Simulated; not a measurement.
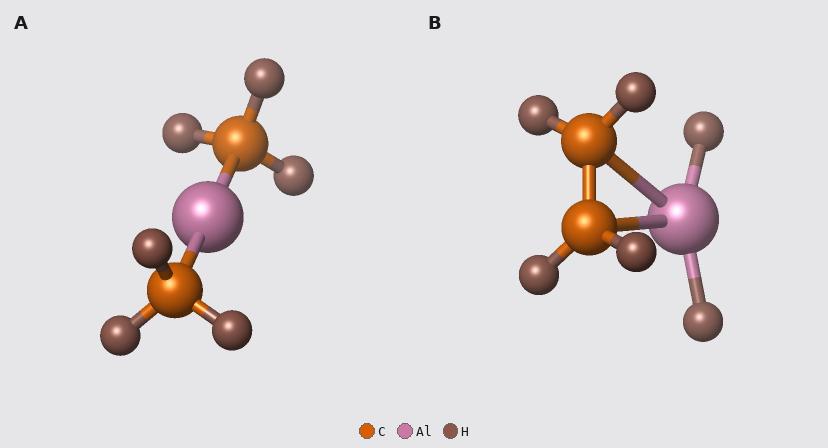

2 stationary structures of one formula. State: charge +1, singlet. Geometries: PBE0-D4/def2-TZVP. Electronic energies: r2SCAN-D4/def2-TZVPP, without zero-point energy. No frequency run is at hand to confirm each as a minimum. Each is one conformer, not always the lowest.

**Which is lowest in energy, and by how much?**

A is lowest; B lies 147.7 kJ/mol above it.

Give E(B) − E(A) in kJ/mol at these levels too: B3LYP-D4/def2-TZVPP; PBE0-D4/def2-TZVP; RHF-CCSD(T) (frozen core)/def2-TZVPP; PBE0-D4/def2-TZVPP; r2SCAN-D4/def2-TZVPP; ωB97M-V/def2-TZVPP; PBE-D4/def2-TZVPP.

```csv
level,E(B) − E(A) (kJ/mol)
B3LYP-D4/def2-TZVPP,+141.3
PBE0-D4/def2-TZVP,+148.9
RHF-CCSD(T) (frozen core)/def2-TZVPP,+134.0
PBE0-D4/def2-TZVPP,+150.6
r2SCAN-D4/def2-TZVPP,+147.7
ωB97M-V/def2-TZVPP,+143.5
PBE-D4/def2-TZVPP,+149.9
```

Cost: 14 timed runs behind this (inputs of 9 atoms) took 1.8 to 57 s of wall time each (median 4.1 s), on 2 threads of Arm Neoverse V1. The hosts were shared, so the times are rough. The program was a development build.
